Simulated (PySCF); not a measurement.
BH2O: single-point calculation

BH2O, multiplicity 2, computed with HF/STO-3G, UHF (PySCF 2.14.0).

A bond length was changed on purpose from its optimised value.

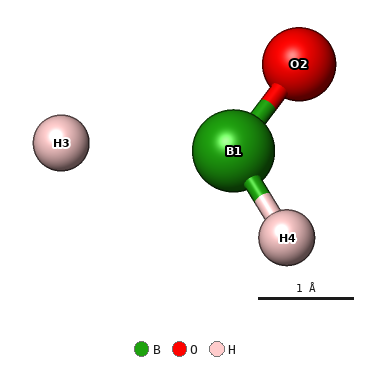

*The input geometry (ball-and-stick view, seen at a tilt; atoms are numbered from 1 in the order of the input). Sticks are drawn by distance; a stretched bond gets none, so the picture shows separate pieces.*

Bond lengths as drawn: B–H 1.21 Å and B–O 1.28 Å.

### Input (calc.py)
```python
from pyscf import gto

mol = gto.M(
    atom='''
B        0.524656       0.278404      -0.098451
O        1.551056      -0.052096       0.593549
H       -1.052600      -0.587700       0.151600
H        0.609656       1.167204      -0.916951
''',
    basis='sto-3g',
    max_memory=1860,
    spin=1,
    charge=0,
    verbose=3,
)

mf = mol.UHF()
mf.conv_tol = 1e-10
mf.kernel()
if not mf.converged:
    mf = mf.newton().run(mf.mo_coeff, mf.mo_occ)

e_tot = mf.e_tot
print(f'total energy: {e_tot:.8f} hartree')
```

Launched with:
```bash
OMP_NUM_THREADS=1 python calc.py
```

### The program's output
```
WARN: HOMO -0.192995539608168 >= LUMO -0.192995539608168

converged SCF energy = -99.2794531618678  <S^2> = 1.0739482  2S+1 = 2.301259
total energy: -99.27945316 hartree
```

### Results in brief

- outcome: converged
- total energy: −99.279453 hartree
- basis functions: 12
- ⟨S²⟩: 1.074
- dipole moment: 0.44 D
- hardware: 1 thread of Intel Xeon (Sapphire Rapids), 192 GiB of memory available, shared host
- wall time: 0.89 s
- peak memory: 0.12 GiB

### Remarks

Further notes kept with the run: spin contamination. ⟨S²⟩ is 1.07 against 0.75 for a pure state: the solution is spin-contaminated.
